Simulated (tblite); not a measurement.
## CH7NO2Si: geometry relaxation (part 1 of 2)

CH7NO2Si, SMILES CO[SiH](N)O, computed with GFN2-xTB geometry optimisation, gas phase (tblite 0.8.0).

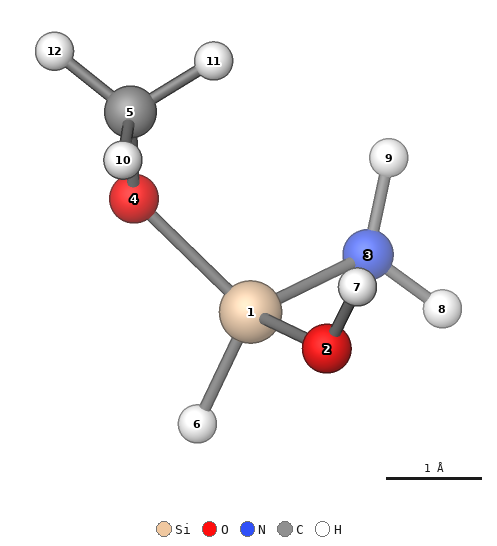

Fig. 1: The structure as given in the input (ball-and-stick view, seen at a tilt; atoms are numbered from 1 in the order of the input).

Input file:
```
{"job": {"kind": "relax", "xc": "GFN2-xTB", "basis": "xTB"}, "charge": 0, "multiplicity": 1}
Si    -1.498050     0.338854    -0.348910
O     -2.514142     1.697085     0.223338
N      0.119525     0.446389     0.461601
O     -1.326105     0.420701    -2.083704
C     -1.454400     1.576297    -2.868646
H     -2.125665    -0.863463     0.030420
H     -2.412076     2.630714    -0.042762
H      0.150566     0.465709     1.455863
H      0.808315     1.092202    -0.009145
H     -2.422089     1.941556    -2.786859
H     -0.813384     2.311025    -2.519975
H     -1.248267     1.369426    -3.862730
```

The first line tells a small driver script what to run in tblite; the rest is the geometry in Å.

Launch command:
```bash
OMP_NUM_THREADS=1 python <driver script> task.json out
```

What the program printed:
```
step      E/eV     max force
  0    -505.06371    3.318
  1    -505.54308    1.539
  2    -505.73954    0.913
  3    -505.79176    0.763
  4    -505.82996    0.582
  5    -505.85056    0.442
  6    -505.86296    0.311
  7    -505.87711    0.298
  8    -505.88359    0.279
  9    -505.88790    0.200
 10    -505.89021    0.142
 11    -505.89265    0.155
 12    -505.89494    0.132
 13    -505.89690    0.117
 14    -505.89864    0.108
 15    -505.90090    0.148
 16    -505.90472    0.184
 17    -505.91036    0.224
 18    -505.91638    0.292
 19    -505.92312    0.225
 20    -505.93186    0.356
 21    -505.94250    0.488
 22    -505.86985    2.029
 23    -505.96020    0.342
 24    -505.96910    0.263
 25    -505.98603    0.527
 26    -505.99270    0.231
 27    -505.99725    0.242
 28    -506.01170    0.174
 29    -506.01481    0.249
 30    -506.01701    0.200
 31    -506.01982    0.135
 32    -506.02109    0.118
 33    -506.02347    0.217
 34    -506.02541    0.263
 35    -506.02863    0.266
 36    -506.03327    0.226
 37    -506.03944    0.212
 38    -506.04453    0.160
 39    -506.04725    0.168
 40    -506.04923    0.163
 41    -506.05093    0.250
 42    -506.05448    0.134
 43    -506.05814    0.109
 44    -506.05972    0.110
 45    -506.06118    0.129
 46    -506.06367    0.155
 47    -506.06730    0.137
 48    -506.06893    0.089
 49    -506.06970    0.066
 50    -506.07024    0.072
 51    -506.07073    0.072
 52    -506.07100    0.045
 53    -506.07118    0.043
 54    -506.07140    0.048
 55    -506.07191    0.075
 56    -506.07272    0.100
 57    -506.07380    0.095
 58    -506.07492    0.089
 59    -506.07621    0.100
 60    -506.07820    0.122
 61    -506.08202    0.266
 62    -506.08714    0.456
 63    -506.09647    0.449
 64    -506.11014    0.239
 65    -506.10855    0.455
 66    -506.09682    0.648
 67    -506.11735    0.107
 68    -506.11926    0.136
 69    -506.12188    0.211
 70    -506.12387    0.140
 71    -506.12809    0.169
 72    -506.12898    0.136
 73    -506.13054    0.130
 74    -506.13229    0.073
 75    -506.13299    0.094
 76    -506.13404    0.085
 77    -506.13476    0.072
 78    -506.13522    0.064
 79    -506.13556    0.052
 80    -506.13587    0.041
 81    -506.13607    0.035
 82    -506.13629    0.044
 83    -506.13650    0.041
 84    -506.13675    0.037
 85    -506.13700    0.035
 86    -506.13720    0.033
 87    -506.13735    0.029
 88    -506.13750    0.036
 89    -506.13769    0.054
 90    -506.13796    0.058
 91    -506.13833    0.057
 92    -506.13881    0.060
 93    -506.13933    0.067
 94    -506.13978    0.055
 95    -506.14012    0.054
 96    -506.14031    0.040
 97    -506.14042    0.029
 98    -506.14048    0.020
 99    -506.14054    0.015
100    -506.14057    0.013
101    -506.14060    0.012
102    -506.14063    0.014
103    -506.14067    0.019
104    -506.14074    0.023
105    -506.14087    0.030
106    -506.14107    0.034
107    -506.14128    0.029
108    -506.14140    0.022
109    -506.14146    0.018
110    -506.14150    0.017
111    -506.14157    0.020
112    -506.14167    0.028
113    -506.14180    0.040
114    -506.14192    0.035
115    -506.14201    0.024
116    -506.14208    0.019
117    -506.14213    0.020
118    -506.14218    0.024
119    -506.14222    0.017
120    -506.14225    0.013
121    -506.14227    0.013
122    -506.14229    0.012
123    -506.14230    0.011
124    -506.14231    0.012
125    -506.14233    0.014
126    -506.14236    0.020
127    -506.14241    0.030
128    -506.14251    0.039
129    -506.14267    0.043
130    -506.14292    0.037
131    -506.14309    0.050
132    -506.14317    0.057
133    -506.14330    0.016
134    -506.14334    0.015
135    -506.14339    0.017
136    -506.14341    0.014
137    -506.14342    0.010
138    -506.14343    0.007
```

Trajectory as extended XYZ (Å, eV, eV/Å), 29 frames, from step=0 to step=138:
```
12
Properties=species:S:1:pos:R:3:forces:R:3 step=0 energy=-505.06371
Si   -1.4981    0.3389   -0.3489    0.9590   3.1290  -0.5470
O    -2.5141    1.6971    0.2233    1.1920  -1.1750  -0.9110
N     0.1195    0.4464    0.4616   -0.7810   0.6630  -2.5400
O    -1.3261    0.4207   -2.0837   -0.0730  -0.5620   2.2910
C    -1.4544    1.5763   -2.8686   -0.0140  -1.2530   1.4260
H    -2.1257   -0.8635    0.0304   -0.4330  -0.4870   0.0260
H    -2.4121    2.6307   -0.0428    0.1270  -1.1320   0.0820
H     0.1506    0.4657    1.4559    0.0990   0.2210   0.3230
H     0.8083    1.0922   -0.0091   -0.9840  -1.0120   1.0540
H    -2.4221    1.9416   -2.7869   -2.1060   0.7300   0.0680
H    -0.8134    2.3110   -2.5200    1.5190   1.6000   0.6020
H    -1.2483    1.3694   -3.8627    0.4940  -0.7210  -1.8740
12
Properties=species:S:1:pos:R:3:forces:R:3 step=5 energy=-505.85056
Si   -1.4847    0.4302   -0.3512    0.1390   0.1440  -0.2420
O    -2.4581    1.6263    0.1728   -0.3860  -0.0310   0.2130
N     0.0624    0.4770    0.3992    0.1830   0.0490  -0.0750
O    -1.3294    0.4462   -1.9826    0.0780   0.0520  -0.0430
C    -1.4582    1.5639   -2.8199   -0.0060   0.0460   0.0970
H    -2.1194   -0.8065    0.0043   -0.1850  -0.1080  -0.0160
H    -2.3975    2.5509   -0.0437    0.0930   0.0020  -0.0990
H     0.1392    0.4706    1.3986   -0.1190  -0.0830   0.1350
H     0.7909    1.0556    0.0243    0.1880   0.0290  -0.1740
H    -2.4798    1.9517   -2.7822   -0.0260   0.0440   0.0300
H    -0.7680    2.3506   -2.5104    0.0180   0.1310  -0.0400
H    -1.2333    1.3100   -3.8608    0.0230  -0.2740   0.2160
12
Properties=species:S:1:pos:R:3:forces:R:3 step=10 energy=-505.89021
Si   -1.4814    0.4474   -0.3493   -0.0480  -0.1090   0.0550
O    -2.5037    1.6084    0.1881   -0.0260  -0.0170   0.0010
N     0.0755    0.4969    0.3839   -0.0480   0.0530   0.0100
O    -1.3117    0.4667   -1.9707    0.0370   0.0980   0.0960
C    -1.4574    1.5772   -2.8059    0.0260  -0.0280  -0.0230
H    -2.1424   -0.7912   -0.0135   -0.0400   0.0030  -0.0210
H    -2.3815    2.5220   -0.0574   -0.0340   0.0210   0.0080
H     0.1190    0.4594    1.3877    0.0880   0.0210  -0.0310
H     0.8256    1.0493    0.0039    0.0350  -0.0650   0.0140
H    -2.4851    1.9603   -2.7747    0.1070  -0.0120   0.0070
H    -0.7650    2.3787   -2.5225   -0.0780  -0.0140  -0.0830
H    -1.2277    1.2515   -3.8211   -0.0190   0.0490  -0.0320
12
Properties=species:S:1:pos:R:3:forces:R:3 step=15 energy=-505.90090
Si   -1.4942    0.4424   -0.3323    0.0100   0.0590   0.0340
O    -2.5295    1.5991    0.1946    0.0140  -0.0040  -0.0040
N     0.0663    0.5234    0.3870   -0.0160   0.0260   0.0810
O    -1.2852    0.4954   -1.9444    0.0750  -0.0880  -0.0680
C    -1.4489    1.5757   -2.8073   -0.0110   0.0590  -0.0170
H    -2.1721   -0.7970   -0.0240    0.0210   0.0400  -0.0110
H    -2.3911    2.5103   -0.0561   -0.0560  -0.0200   0.0420
H     0.1463    0.4607    1.3849    0.0380  -0.0100   0.0630
H     0.8475    1.0198   -0.0069   -0.0570  -0.0810  -0.0720
H    -2.4691    1.9603   -2.7708   -0.1480  -0.0080  -0.0070
H    -0.7745    2.3955   -2.5553    0.1290   0.0700  -0.0050
H    -1.2313    1.2409   -3.8210    0.0000  -0.0430  -0.0350
12
Properties=species:S:1:pos:R:3:forces:R:3 step=20 energy=-505.93186
Si   -1.5067    0.4567   -0.3013    0.1250   0.0340  -0.0900
O    -2.5995    1.5556    0.2104    0.0020   0.0090  -0.0500
N     0.0245    0.6475    0.4588    0.2520   0.2390  -0.0800
O    -1.1551    0.5840   -1.8963   -0.0430   0.1400   0.0450
C    -1.4289    1.6047   -2.8163    0.0310  -0.1640  -0.0070
H    -2.2416   -0.7732   -0.0675    0.1300   0.0100  -0.0410
H    -2.4698    2.4723   -0.0171   -0.0430   0.0810   0.0730
H     0.2642    0.4584    1.4156   -0.2360  -0.0680  -0.0630
H     0.8518    0.8399   -0.0874   -0.1770  -0.2000   0.0500
H    -2.4781    1.9326   -2.7603    0.2810   0.0370   0.0940
H    -0.7435    2.4575   -2.6764   -0.2950  -0.1560   0.0470
H    -1.2530    1.1907   -3.8137   -0.0270   0.0360   0.0230
12
Properties=species:S:1:pos:R:3:forces:R:3 step=25 energy=-505.98603
Si   -1.4776    0.4957   -0.2939   -0.1460   0.0340   0.0820
O    -2.6301    1.5317    0.1962   -0.0340   0.1090   0.0020
N     0.0333    0.7919    0.4891    0.3880  -0.1250  -0.2080
O    -1.0814    0.6401   -1.8644    0.1290  -0.1530  -0.1160
C    -1.4151    1.5895   -2.8207   -0.0390   0.0780  -0.0050
H    -2.2188   -0.7374   -0.1126    0.1330  -0.1190   0.0050
H    -2.5288    2.4658    0.0361    0.0030   0.0770   0.0860
H     0.2465    0.4301    1.4095   -0.1280   0.0930  -0.2630
H     0.8297    0.6699   -0.1374   -0.2530  -0.0210   0.4620
H    -2.4443    1.9298   -2.7242   -0.2490  -0.0830   0.0210
H    -0.7797    2.4683   -2.7205    0.2110   0.1220  -0.0450
H    -1.2694    1.1511   -3.8086   -0.0160  -0.0130  -0.0210
12
Properties=species:S:1:pos:R:3:forces:R:3 step=30 energy=-506.01701
Si   -1.4798    0.5124   -0.3121    0.0270  -0.0330  -0.0010
O    -2.6210    1.5594    0.1844   -0.0260  -0.0170  -0.0480
N     0.0320    0.8107    0.4727   -0.1220  -0.0080   0.0340
O    -1.0815    0.6091   -1.8914   -0.0650   0.0320   0.0130
C    -1.4226    1.5892   -2.8204    0.0030   0.0100  -0.0360
H    -2.1541   -0.7590   -0.1095    0.0310   0.0360  -0.0040
H    -2.5285    2.5020    0.0684    0.0690  -0.0250   0.0480
H     0.1905    0.4281    1.3871   -0.0540   0.0420   0.1570
H     0.8409    0.6368   -0.0962    0.1750  -0.0520  -0.0840
H    -2.4625    1.9105   -2.7110    0.0150  -0.0270   0.0070
H    -0.7705    2.4606   -2.7081   -0.0170   0.0290  -0.0260
H    -1.2787    1.1668   -3.8152   -0.0350   0.0130  -0.0600
12
Properties=species:S:1:pos:R:3:forces:R:3 step=35 energy=-506.02863
Si   -1.4668    0.5195   -0.3248    0.0270  -0.0860  -0.0550
O    -2.6194    1.5608    0.1537   -0.0130   0.0080   0.0100
N     0.0368    0.8059    0.4799    0.0530  -0.0170  -0.0660
O    -1.0978    0.6007   -1.9117    0.0710   0.0200  -0.0320
C    -1.4309    1.5911   -2.8365   -0.0200  -0.0110   0.0300
H    -2.1142   -0.7611   -0.1093   -0.0400   0.0000  -0.0190
H    -2.4967    2.5060    0.1109    0.0560  -0.0210   0.0370
H     0.1400    0.4589    1.4214    0.0590   0.0880  -0.1160
H     0.8605    0.5976   -0.0710   -0.1170  -0.0190   0.2380
H    -2.4708    1.9005   -2.7074   -0.0120   0.0640  -0.0550
H    -0.7784    2.4631   -2.7144   -0.0570  -0.0340  -0.0460
H    -1.2983    1.1835   -3.8423   -0.0080   0.0070   0.0740
12
Properties=species:S:1:pos:R:3:forces:R:3 step=40 energy=-506.04923
Si   -1.4427    0.5127   -0.3604    0.0030   0.0130  -0.0090
O    -2.6152    1.5494    0.0917    0.1140  -0.1110   0.0390
N     0.0383    0.8162    0.4858   -0.0410   0.0030   0.0360
O    -1.0748    0.6179   -1.9447    0.0360   0.0170  -0.0020
C    -1.4565    1.5997   -2.8617    0.0080   0.0110  -0.0310
H    -2.0828   -0.7668   -0.1318   -0.0590  -0.0790  -0.0690
H    -2.4117    2.4699    0.2192    0.0110   0.1300   0.0460
H     0.0821    0.5668    1.4604   -0.1090   0.0730   0.0540
H     0.8801    0.4810    0.0482    0.0300   0.0020  -0.1290
H    -2.4958    1.9070   -2.7196    0.0070  -0.0200   0.0620
H    -0.8124    2.4779   -2.7710    0.0030   0.0450   0.0250
H    -1.3443    1.1949   -3.8677   -0.0040  -0.0840  -0.0220
12
Properties=species:S:1:pos:R:3:forces:R:3 step=45 energy=-506.06118
Si   -1.4261    0.4970   -0.3841   -0.0230  -0.0040   0.0060
O    -2.5759    1.5458    0.0849   -0.0810   0.0480   0.0860
N     0.0358    0.8136    0.4859   -0.0130  -0.0330   0.0000
O    -1.0435    0.6389   -1.9609    0.0180  -0.0120   0.0280
C    -1.4658    1.6058   -2.8784    0.0280  -0.0390   0.0410
H    -2.0883   -0.7855   -0.1767    0.0390   0.0770  -0.0960
H    -2.3644    2.4535    0.2880    0.0290  -0.0250   0.0030
H     0.0218    0.6544    1.4820    0.0300   0.0120  -0.0790
H     0.8811    0.4282    0.0934   -0.0400   0.0190   0.0550
H    -2.5040    1.9059   -2.7083    0.0240  -0.0830   0.0260
H    -0.8355    2.4976   -2.8012    0.0070  -0.0450  -0.0740
H    -1.3710    1.1714   -3.8760   -0.0190   0.0840   0.0050
12
Properties=species:S:1:pos:R:3:forces:R:3 step=50 energy=-506.07024
Si   -1.4284    0.4994   -0.3914    0.0110   0.0710  -0.0010
O    -2.5752    1.5392    0.1139    0.0070   0.0020  -0.0090
N     0.0283    0.8145    0.4816    0.0010  -0.0260   0.0240
O    -0.9968    0.6679   -1.9523    0.0060   0.0300  -0.0160
C    -1.4610    1.6018   -2.8800   -0.0240  -0.0030  -0.0380
H    -2.1021   -0.7796   -0.2471   -0.0020  -0.0180  -0.0160
H    -2.3359    2.4362    0.3340   -0.0090   0.0020   0.0090
H     0.0051    0.7124    1.4828    0.0060  -0.0240   0.0220
H     0.8669    0.3901    0.1203    0.0140   0.0090   0.0100
H    -2.4995    1.8778   -2.6847   -0.0080   0.0080   0.0220
H    -0.8448    2.5054   -2.8532    0.0000  -0.0100   0.0200
H    -1.3925    1.1615   -3.8755    0.0000  -0.0420  -0.0260
12
Properties=species:S:1:pos:R:3:forces:R:3 step=55 energy=-506.07191
Si   -1.4208    0.5112   -0.3974   -0.0070  -0.0740  -0.0090
O    -2.5721    1.5443    0.1077    0.0040   0.0190  -0.0080
N     0.0296    0.8097    0.4915    0.0300  -0.0100  -0.0100
O    -0.9867    0.6798   -1.9579    0.0120   0.0060   0.0260
C    -1.4669    1.6018   -2.8903    0.0200  -0.0110   0.0220
H    -2.0917   -0.7750   -0.2671    0.0150   0.0360  -0.0100
H    -2.3311    2.4325    0.3579   -0.0130   0.0200   0.0130
H    -0.0034    0.7190    1.4939   -0.0040  -0.0340  -0.0060
H     0.8666    0.3724    0.1403   -0.0130   0.0270   0.0280
H    -2.5037    1.8729   -2.6795   -0.0020   0.0180  -0.0210
H    -0.8505    2.5055   -2.8668   -0.0320   0.0040  -0.0440
H    -1.4050    1.1523   -3.8836   -0.0090  -0.0020   0.0210
12
Properties=species:S:1:pos:R:3:forces:R:3 step=60 energy=-506.07820
Si   -1.3935    0.5386   -0.4072    0.0290   0.0720  -0.0110
O    -2.5566    1.5610    0.0981    0.0070  -0.0530   0.0010
N     0.0395    0.7908    0.5261   -0.1050  -0.0170   0.0210
O    -0.8989    0.7795   -1.9377    0.0430   0.1110  -0.0240
C    -1.4741    1.5992   -2.9095   -0.0310   0.0110  -0.0220
H    -2.0906   -0.7378   -0.3899   -0.0110  -0.0360   0.1040
H    -2.3391    2.4176    0.4552    0.0400   0.0060  -0.0090
H    -0.0245    0.7018    1.5268   -0.0660  -0.0320   0.0240
H     0.8726    0.3240    0.2128    0.0550  -0.0070  -0.0810
H    -2.5067    1.8576   -2.6666   -0.0230  -0.0210   0.0610
H    -0.8990    2.5271   -2.9958    0.0050  -0.0740  -0.0650
H    -1.4646    1.0672   -3.8638    0.0550   0.0400   0.0020
```

The GFN2-xTB geometry optimisation behind this (12 atoms in its input) took 1.8 s of wall time on one thread of Arm Neoverse V2. The host was shared with other jobs, which can slow a run.
